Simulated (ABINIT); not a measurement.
**Gap slopes of WS2 (Tungstenite) from G0W0 (biaxial strain)**

Aim: the gap of WS2 (Tungstenite) under biaxial strain, by PBE and G0W0.

Main program and level: ABINIT 10.8.3; PBE and many-body steps on it, plane waves.

## (1) Starting point

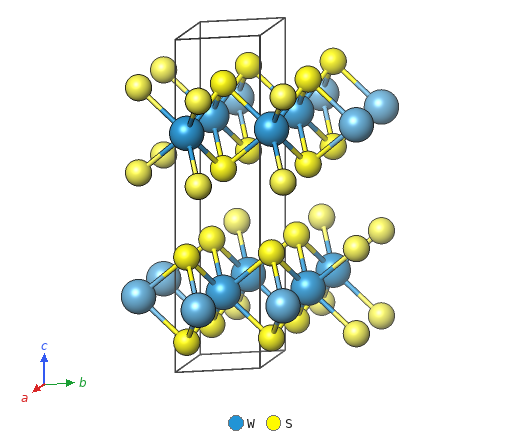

Start, viewed slightly off an axis; tungsten blue, sulfur yellow. 2×2×1 cells are drawn. Some periodic images of atoms are drawn too.

Geometry: measured (diffraction), ions relaxed with PBE. The runs that relaxed it are not among those shown. Spin-orbit coupling is left out unless a step names it.

## (2) Ground state

This step: ABINIT 10.8.3; DFT, PBE, plane waves, norm-conserving pseudopotentials.

The ground-state density comes first.

run.abi

```
acell 3*1.0 Angstrom
rprim 
  3.153199999992 0.000000000002 0.000000000000
  -1.576599999998 2.730751303206 0.000000000000
  0.000000000000 0.000000000000 12.323000000000
ntypat 2
znucl 74 16
natom 6
typat 1 1 2 2 2 2
xred 
  0.333333333333 0.666666666667 0.250000000000
  0.666666666667 0.333333333333 0.750000000000
  0.333333333333 0.666666666667 0.622042621447
  0.666666666667 0.333333333333 0.122042621447
  0.333333333333 0.666666666667 0.877957378553
  0.666666666667 0.333333333333 0.377957378553
pp_dirpath "pseudos"
pseudos "W.upf, S.upf"
ecut 31
ngkpt 6 6 2
nshiftk 1
shiftk 0 0 0
kptopt 1
chksymbreak 0
nband 33
occopt 1
tolvrs 1e-10
nstep 60
prtwf 0
optforces 0
optstress 0
indata_prefix "in"
outdata_prefix "out"
tmpdata_prefix "tmp"
```

The run is started by

```bash
OMP_NUM_THREADS=1 mpirun -n 8 abinit run.abi > log
```

Numbers of over 12 decimals in the logs are rounded to 6 here.

Output:

```text
.Version 10.8.3 of ABINIT. v10.8.2 released Aug 2026.

 Symmetries : space group P6_3/m m c (#194); Bravais hP (primitive hexag.)
================================================================================
 Values of the parameters that define the memory need of the present run
     intxc =       0    ionmov =       0      iscf =       7    lmnmax =       8
     lnmax =       8     mgfft =     120  mpssoang =       4    mqgrid =    5837
     natom =       6  nloc_mem =       1    nspden =       1   nspinor =       1
[...]
psp_core            :  4.31999703190776E+00
local_psp           : -1.72130289092539E+02
non_local_psp       :  3.11816416760251E+01
total_energy        : -1.96029644160369E+02
total_energy_eV     : -5.33423836291000E+03
band_energy         : -1.79455778869540E+01

== END DATASET(S) ==============================================================
================================================================================

 -outvars: echo values of variables after computation  --------
           etotal     -1.9602964416E+02
            nband          33
             nkpt          14
          spgroup         194
 [... the other variables as echoed above ...]

 Calculation completed.
```

The job ended after 24 s (8 MPI ranks of Arm Neoverse V2, shared host; peak memory 0.68 GiB).

This step gave:

| Property | Result |
| --- | --- |
| total energy | -5334.2384 eV |
| gap | 0.9758 eV |
| k of the valence top | 0, 0, 0 |
| k of the conduction bottom | 0.1667, 0.1667, 0 |
| least direct gap | 1.850 eV |

The gap is indirect, with the least direct gap 0.87 eV higher.

## (3) Empty states on the mesh, 6×6×1 mesh, 168 bands

The sums over transitions need many empty states on a uniform mesh; this step solves for them.

Edit run.abi of step 2 so:

```diff
@@ -19,3 +19,3 @@
 ecut 31
-ngkpt 6 6 2
+ngkpt 6 6 1
 nshiftk 1
@@ -24,9 +24,10 @@
 chksymbreak 0
-nband 33
-occopt 1
-tolvrs 1e-10
+iscf -2
+irdden 1
+istwfk *1
+nband 168
+nbdbuf 14
+tolwfr 1e-09
 nstep 60
-prtwf 0
-optforces 0
-optstress 0
+prtvol 0
 indata_prefix "in"
```

The run is started by

```bash
OMP_NUM_THREADS=1 mpirun -n 7 abinit run.abi > log
```

Output:

```text
.Version 10.8.3 of ABINIT. v10.8.2 released Aug 2026.

 Symmetries : space group P6_3/m m c (#194); Bravais hP (primitive hexag.)
[... echo of the input left out ...]
== DATASET  1 ==================================================================
-   mpi_nproc: 7, omp_nthreads: 1 (-1 if OMP is not activated)

--- !DatasetInfo
iteration_state: {dtset: 1, }
dimensions: {natom: 6, nkpt: 7, mband: 168, nsppol: 1, nspinor: 1, nspden: 1, mpw: 5929, }
cutoff_energies: {ecut:  31.0, pawecutdg:  -1.0, }
[...]
2.41294    2.41764    2.41764    2.42669    2.44265    2.44872    2.45762    2.45762
   2.46063    2.46063    2.48226    2.49769    2.50604    2.53381    2.53992    2.54257
 prteigrs : prtvol=0 or 1, do not print more k-points.

== END DATASET(S) ==============================================================
================================================================================

 -outvars: echo values of variables after computation  --------
            nband         168
             nkpt           7
          spgroup         194
 [... the other variables as echoed above ...]

 Calculation completed.
```

Elapsed: 56 s, on 7 MPI ranks; peak memory 0.67 GiB; 6.1 min of CPU time.

Numbers from this step:

- gap: 0.9758 eV
- k of the valence top: 0, 0, 0
- k of the conduction bottom: 0.1667, 0.1667, 0
- least direct gap: 1.850 eV
- k points computed: 7
- lowest point of the top converged band, above the valence top: 53.6775 eV

On this mesh the gap is 0.976 eV.

## (4) Screening, 6×6×1 mesh, 154 bands, screening to 163.3 eV

The RPA dielectric matrix is built and inverted for each q.

This step: RPA screening on PBE, plane waves, norm-conserving pseudopotentials.

Edit run.abi of step 3 so:

```diff
@@ -24,10 +24,11 @@
 chksymbreak 0
-iscf -2
-irdden 1
 istwfk *1
-nband 168
-nbdbuf 14
-tolwfr 1e-09
-nstep 60
-prtvol 0
+occopt 1
+irdwfk 1
+optdriver 3
+nband 154
+ecuteps 6
+inclvkb 2
+awtr 1
+symchi 1
 indata_prefix "in"
```

The run is started by

```bash
OMP_NUM_THREADS=1 mpirun -n 8 abinit run.abi > log
```

Output:

```text
.Version 10.8.3 of ABINIT. v10.8.2 released Aug 2026.

 Symmetries : space group P6_3/m m c (#194); Bravais hP (primitive hexag.)
[... echo of the input left out ...]
== DATASET  1 ==================================================================
-   mpi_nproc: 8, omp_nthreads: 1 (-1 if OMP is not activated)

--- !DatasetInfo
iteration_state: {dtset: 1, }
dimensions: {natom: 6, nkpt: 7, mband: 154, nsppol: 1, nspinor: 1, nspden: 1, mpw: 5929, }
cutoff_energies: {ecut:  31.0, pawecutdg:  -1.0, }
[...]
--------------------------------------------------------------------------------
[... chi0 elements left out ...]
 For q-point:  0.000010 0.000020 0.000030
  dielectric constant =  13.4861
  dielectric constant without local fields =  15.0807

  Average fulfillment of the sum rule on Im[epsilon] for q-point    1 :     81.00  [%]
[... wings left out ...]
  q-point number  2        q = ( 0.166667, 0.000000, 0.000000) [r.l.u.]
--------------------------------------------------------------------------------
[... chi0 elements left out ...]
  Average fulfillment of the sum rule on Im[epsilon] for q-point    2 :     83.96  [%]

 [... 5 further q-points ...]
```

Run time: 1.9 min. Hardware: 8 MPI ranks; peak memory 2.7 GiB.

This step gave:

| Property | Result |
| --- | --- |
| ε∞ with local fields, on this mesh, along the program's q direction | 13.49 |
| the same without local fields | 15.08 |
| plasma frequency | 25.99 eV |
| plane waves in the screening matrix | 523 |

Local fields lower ε∞ by 11 %. On a Γ-centred mesh this coarse the value itself is usually too large, while a short band sum pulls it down.

## (5) G0W0, strain +0 %

The self-energy is evaluated for the states that the input lists, and the levels follow from it, in one-shot runs by the linearised quasiparticle equation.

This step: G0W0 on PBE, plane waves, norm-conserving pseudopotentials.

Edit run.abi of step 4 so:

```diff
@@ -27,8 +27,19 @@
 irdwfk 1
-optdriver 3
+optdriver 4
 nband 154
+gwcalctyp 0
+ecutsigx 31
+symsigma 1
+nkptgw 3
+kptgw 
+  0.0000000000 0.0000000000 0.0000000000
+  0.1666666667 0.1666666667 0.0000000000
+  0.3333333333 0.3333333333 0.0000000000
+bdgw 
+  25 28
+  25 28
+  25 28
 ecuteps 6
-inclvkb 2
-awtr 1
-symchi 1
+irdscr 1
+ppmodel 1
 indata_prefix "in"
```

Output:

```text
.Version 10.8.3 of ABINIT. v10.8.2 released Aug 2026.

 Symmetries : space group P6_3/m m c (#194); Bravais hP (primitive hexag.)
[... echo of the input left out ...]
== DATASET  1 ==================================================================
-   mpi_nproc: 8, omp_nthreads: 1 (-1 if OMP is not activated)

--- !DatasetInfo
iteration_state: {dtset: 1, }
dimensions: {natom: 6, nkpt: 7, mband: 154, nsppol: 1, nspinor: 1, nspden: 1, mpw: 5929, }
cutoff_energies: {ecut:  31.0, pawecutdg:  -1.0, }
electrons: {nelect:   5.20000000E+01, charge:   0.00000000E+00, occopt:   1.00000000E+00, tsmear:   1.00000000E-02, }

 SIGMA: Calculation of the GW corrections

 Based on a program developped by R.W. Godby, V. Olevano, G. Onida, and L. Reining.
 Incorporated in ABINIT by V. Olevano, G.-M. Rignanese, and M. Torrent.
.Using double precision arithmetic ; gwpc =  8

[... cell and pseudopotentials left out ...]
--------------------------------------------------------------------------------

 ==== K-mesh for the wavefunctions ====
 Number of points in the irreducible wedge :     7
[... list of points left out ...]
 Together with 24 symmetry operations and time-reversal symmetry
 yields    36 points in the full Brillouin Zone.

 ==== Q-mesh for screening function ====
 Number of points in the irreducible wedge :     7
[... list of points left out ...]
 Together with 24 symmetry operations and time-reversal symmetry
 yields    36 points in the full Brillouin Zone.

 vcoul_init : cutoff-mode = AUXILIARY_FUNCTION
 q-points for optical limit:   1
     1)      0.000010    0.000020    0.000030
 setmesh: FFT mesh size selected  =    25x   25x  120
          total number of points  =        75000

 Number of electrons calculated from density =   52.0000; Expected =   52.0000
 average of density, n =  0.072620
 r_s =    1.4869
 omega_plasma =   25.9946 [eV]

 === KS Band Gaps ===
  >>>> For spin  1
   Minimum direct gap =   1.8494 [eV], located at k-point      :   0.3333  0.3333  0.0000
   Fundamental gap    =   0.9758 [eV], Top of valence bands at :   0.0000  0.0000  0.0000
                                       Bottom of conduction at :   0.1667  0.1667  0.0000
 SIGMA fundamental parameters:
 PLASMON POLE MODEL  1
 number of plane-waves for SigmaX                 5885
 number of plane-waves for SigmaC and W            523
 number of plane-waves for wavefunctions          5885
 number of bands                                   154
 number of independent spin polarizations            1
 number of spinorial components                      1
 number of k-points in IBZ                           7
 number of q-points in IBZ                           7
 number of symmetry operations                      24
 number of k-points in BZ                           36
 number of q-points in BZ                           36
 number of frequencies for dSigma/dE                 9
 frequency step for dSigma/dE [eV]                0.25
 number of omega for Sigma on real axis              0
 max omega for Sigma on real axis  [eV]           0.00
 zcut for avoiding poles [eV]                     0.10

 EPSILON^-1 parameters (SCR file):
 dimension of the eps^-1 matrix on file            523
 dimension of the eps^-1 matrix used               523
 number of plane-waves for wavefunctions          5885
 number of bands                                   154
 number of q-points in IBZ                           7
 number of frequencies                               2
 number of real frequencies                          1
 number of imag frequencies                          1

 matrix elements of self-energy operator (all in [eV])

 Perturbative Calculation

--- !SelfEnergy_ee
iteration_state: {dtset: 1, }
kpoint     : [   0.000,    0.000,    0.000, ]
spin       : 1
KS_gap     :    2.324
QP_gap     :    2.789
Delta_QP_KS:    0.464
data: !SigmaeeData |
     Band     E0 <VxcDFT>   SigX SigC(E0)      Z dSigC/dE  Sig(E)    E-E0       E
       25   8.268 -14.461 -15.583   1.299   0.789  -0.268 -14.322   0.139   8.408
       26   9.494 -15.586 -16.105   0.819   0.786  -0.272 -15.350   0.237   9.731
       27  11.819 -15.231 -10.558  -3.785   0.789  -0.267 -14.530   0.701  12.519
[...]
--- !SelfEnergy_ee
iteration_state: {dtset: 1, }
kpoint     : [   0.167,    0.167,    0.000, ]
spin       : 1
KS_gap     :    2.462
QP_gap     :    2.826
Delta_QP_KS:    0.365
data: !SigmaeeData |
     Band     E0 <VxcDFT>   SigX SigC(E0)      Z dSigC/dE  Sig(E)    E-E0       E
[...]
--- !SelfEnergy_ee
iteration_state: {dtset: 1, }
kpoint     : [   0.333,    0.333,    0.000, ]
spin       : 1
KS_gap     :    1.849
QP_gap     :    2.452
Delta_QP_KS:    0.603
data: !SigmaeeData |
     Band     E0 <VxcDFT>   SigX SigC(E0)      Z dSigC/dE  Sig(E)    E-E0       E
[...]
27  10.835 -16.370 -11.956  -3.331   0.791  -0.264 -15.513   0.857  11.692
       28  10.835 -16.370 -11.956  -3.331   0.791  -0.264 -15.513   0.857  11.692

== END DATASET(S) ==============================================================
================================================================================

 -outvars: echo values of variables after computation  --------
           etotal      0.0000000000E+00
            nband         154
             nkpt           7
          spgroup         194
 [... the other variables as echoed above ...]

 Calculation completed.
```

The job ended after 40 s (8 MPI ranks; peak memory 2.4 GiB; 5 min of CPU time).

This step gave:

- G0W0 gap on the points computed: 1.302 eV
- starting gap on the mesh: 0.9758 eV
- k of the valence top: 0, 0, 0
- k of the conduction bottom: 0.1667, 0.1667, 0
- Z at the valence top: 0.786
- Z at the conduction bottom: 0.795
- least direct G0W0 gap on the computed points: 2.453 eV

The gap on the mesh goes from 0.98 eV to 1.30 eV, a correction of +0.33 eV.

## (6) G0W0, strain -1 %

The cell differs from the one that the last finished run ended in (a 3.153 → 3.122 Å, b 3.153 → 3.122 Å).

run.abi

```
acell 3*1.0 Angstrom
rprim 
  3.121667999993 0.000000000002 0.000000000000
  -1.560833999998 2.703443790174 0.000000000000
  0.000000000000 0.000000000000 12.323000000000
ntypat 2
znucl 74 16
natom 6
typat 1 1 2 2 2 2
xred 
  0.333333333333 0.666666666667 0.250000000000
  0.666666666667 0.333333333333 0.750000000000
  0.333333333333 0.666666666667 0.621158223493
  0.666666666667 0.333333333333 0.121158223493
  0.333333333333 0.666666666667 0.878841776507
  0.666666666667 0.333333333333 0.378841776507
pp_dirpath "pseudos"
pseudos "W.upf, S.upf"
ecut 31
ngkpt 6 6 1
nshiftk 1
shiftk 0 0 0
kptopt 1
chksymbreak 0
istwfk *1
occopt 1
irdwfk 1
optdriver 4
nband 152
gwcalctyp 0
ecutsigx 31
symsigma 1
nkptgw 3
kptgw 
  0.0000000000 0.0000000000 0.0000000000
  0.1666666667 0.1666666667 0.0000000000
  0.3333333333 0.3333333333 0.0000000000
bdgw 
  25 28
  25 28
  25 28
ecuteps 6
irdscr 1
ppmodel 1
indata_prefix "in"
outdata_prefix "out"
tmpdata_prefix "tmp"
```

Output:

```text
.Version 10.8.3 of ABINIT. v10.8.2 released Aug 2026.

 Symmetries : space group P6_3/m m c (#194); Bravais hP (primitive hexag.)
[... echo of the input left out ...]
== DATASET  1 ==================================================================
-   mpi_nproc: 8, omp_nthreads: 1 (-1 if OMP is not activated)

--- !DatasetInfo
iteration_state: {dtset: 1, }
dimensions: {natom: 6, nkpt: 7, mband: 152, nsppol: 1, nspinor: 1, nspden: 1, mpw: 5861, }
cutoff_energies: {ecut:  31.0, pawecutdg:  -1.0, }
[...]
Band     E0 <VxcDFT>   SigX SigC(E0)      Z dSigC/dE  Sig(E)    E-E0       E
[...]
27  11.277 -16.448 -11.962  -3.383   0.792  -0.262 -15.574   0.874  12.151
       28  11.277 -16.448 -11.962  -3.383   0.792  -0.262 -15.574   0.874  12.151

== END DATASET(S) ==============================================================
================================================================================

 -outvars: echo values of variables after computation  --------
           etotal      0.0000000000E+00
            nband         152
             nkpt           7
          spgroup         194
 [... the other variables as echoed above ...]

 Calculation completed.
```

Wall time 39 s (8 MPI ranks); peak memory 2.4 GiB.

This step gave:

* G0W0 gap on the points computed: 1.313 eV
* starting gap on the mesh: 0.9799 eV
* k of the valence top: 0, 0, 0
* k of the conduction bottom: 0.1667, 0.1667, 0
* least direct G0W0 gap on the computed points: 2.616 eV

The gap on the mesh goes from 0.98 eV to 1.31 eV, a correction of +0.33 eV.

Ground state, empty states and screening of this cell were made anew, as for the first cell; those steps are not shown. Geometry: measured (diffraction), biaxial strain, ions relaxed with PBE.

## (7) G0W0, strain +1 %

The cell differs from the one that the last finished run ended in (a 3.122 → 3.185 Å, b 3.122 → 3.185 Å).

run.abi

```
acell 3*1.0 Angstrom
rprim 
  3.184731999992 0.000000000002 0.000000000000
  -1.592365999998 2.758058816238 0.000000000000
  0.000000000000 0.000000000000 12.323000000000
ntypat 2
znucl 74 16
natom 6
typat 1 1 2 2 2 2
xred 
  0.333333333333 0.666666666667 0.250000000000
  0.666666666667 0.333333333333 0.750000000000
  0.333333333333 0.666666666667 0.622920551331
  0.666666666667 0.333333333333 0.122920551331
  0.333333333333 0.666666666667 0.877079448669
  0.666666666667 0.333333333333 0.377079448669
pp_dirpath "pseudos"
pseudos "W.upf, S.upf"
ecut 31
ngkpt 6 6 1
nshiftk 1
shiftk 0 0 0
kptopt 1
chksymbreak 0
istwfk *1
occopt 1
irdwfk 1
optdriver 4
nband 157
gwcalctyp 0
ecutsigx 31
symsigma 1
nkptgw 3
kptgw 
  0.0000000000 0.0000000000 0.0000000000
  0.1666666667 0.1666666667 0.0000000000
  0.3333333333 0.3333333333 0.0000000000
bdgw 
  25 28
  25 28
  25 28
ecuteps 6
irdscr 1
ppmodel 1
indata_prefix "in"
outdata_prefix "out"
tmpdata_prefix "tmp"
```

Output:

```text
.Version 10.8.3 of ABINIT. v10.8.2 released Aug 2026.

 Symmetries : space group P6_3/m m c (#194); Bravais hP (primitive hexag.)
[... echo of the input left out ...]
== DATASET  1 ==================================================================
-   mpi_nproc: 8, omp_nthreads: 1 (-1 if OMP is not activated)

--- !DatasetInfo
iteration_state: {dtset: 1, }
dimensions: {natom: 6, nkpt: 7, mband: 157, nsppol: 1, nspinor: 1, nspden: 1, mpw: 6053, }
cutoff_energies: {ecut:  31.0, pawecutdg:  -1.0, }
[...]
Band     E0 <VxcDFT>   SigX SigC(E0)      Z dSigC/dE  Sig(E)    E-E0       E
[...]
27  10.408 -16.297 -11.951  -3.288   0.788  -0.268 -15.462   0.835  11.243
       28  10.408 -16.297 -11.951  -3.288   0.788  -0.268 -15.462   0.835  11.243

== END DATASET(S) ==============================================================
================================================================================

 -outvars: echo values of variables after computation  --------
           etotal      0.0000000000E+00
            nband         157
             nkpt           7
          spgroup         194
 [... the other variables as echoed above ...]

 Calculation completed.
```

Run time: 47 s. Hardware: 8 MPI ranks; peak memory 2.5 GiB.

This step gave:

| Item | Value |
| --- | --- |
| G0W0 gap on the points computed | 1.294 eV |
| starting gap on the mesh | 0.9736 eV |
| k of the valence top | 0, 0, 0 |
| k of the conduction bottom | 0.1667, 0.1667, 0 |
| least direct G0W0 gap on the computed points | 2.297 eV |

The gap on the mesh goes from 0.97 eV to 1.29 eV, a correction of +0.32 eV.

Again on this cell's own states.

(Part 1 of 2 ends here.)

[Paths, hosts, dates, memory and timing lines, banners, echoed tables and standing remarks are left out of the program output.]

[Logs are printed without paths, hosts, clocks, repeated set-up lines and the standing remarks that a program may print on its own settings, such as how far it seeks lower states.]

[Runs of the session that timed out or met a known fault of the program may be left out.]

[Hosts, paths, dates, database ids (printed as entryN), source tags and the programs' standing remarks are cut or masked in the printed files.]

[G0W0 gaps are taken among the corrected bands and points alone; a level outside them can change the order at an edge.]

[Where the unnamed code stands beside ABINIT at settings called matched, ABINIT's density can come from a denser mesh and the files from another edition; pairs whose starting gaps differed by over 0.03 eV were left out, so agreement reads better than it is.]
